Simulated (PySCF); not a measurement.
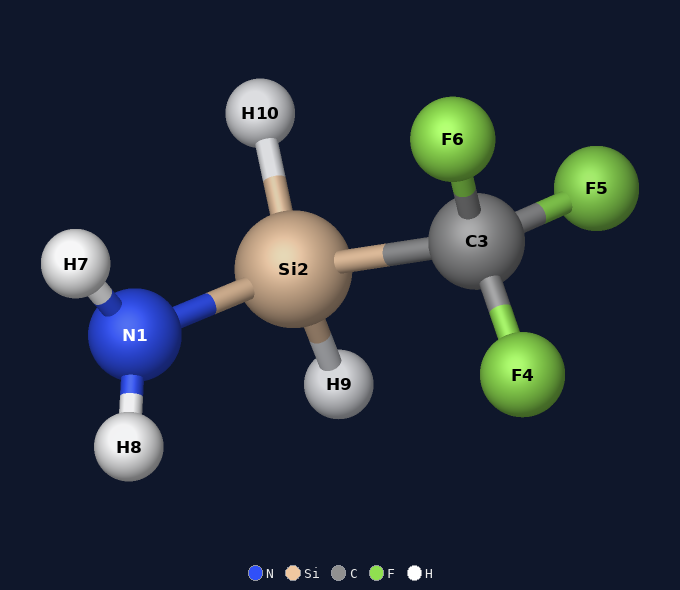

Computed geometry: PBE0-D3(BJ)/def2-SVP optimisation. No frequency run is at hand to confirm it as a minimum. Properties computed with B3LYP/pcJ-1 indirect spin-spin coupling, non-relativistic, gas phase (PySCF 2.14.0). Isotopes: 13C, 19F, 1H, 15N, 29Si.

Give the spin–spin coupling constants of these pairs, with the number of bonds between them: N1/Si2, Si2/H9, Si2/H10, C3/F4, N1/C3, N1/H9, Si2/F6, Si2/H8, N1/F5, F5/H9, F6/H9.

```tsv
pair	bonds apart	J (Hz)
N1, Si2	1	15.2
Si2, H9	1	−242.8
Si2, H10	1	−242.7
C3, F4	1	−384.3
N1, C3	2	−1.1
N1, H9	2	−8.2
Si2, F6	2	−55.8
Si2, H8	2	−2.8
N1, F5	3	−1.3
F5, H9	3	−2.7
F6, H9	3	26.6
```

Density functionals are unreliable for couplings to fluorine, so those rows may be far off.

Run time: the B3LYP/pcJ-1 indirect spin-spin coupling run behind this (10 atoms in its input) needed 38 s of wall time on one thread (processor not recorded).
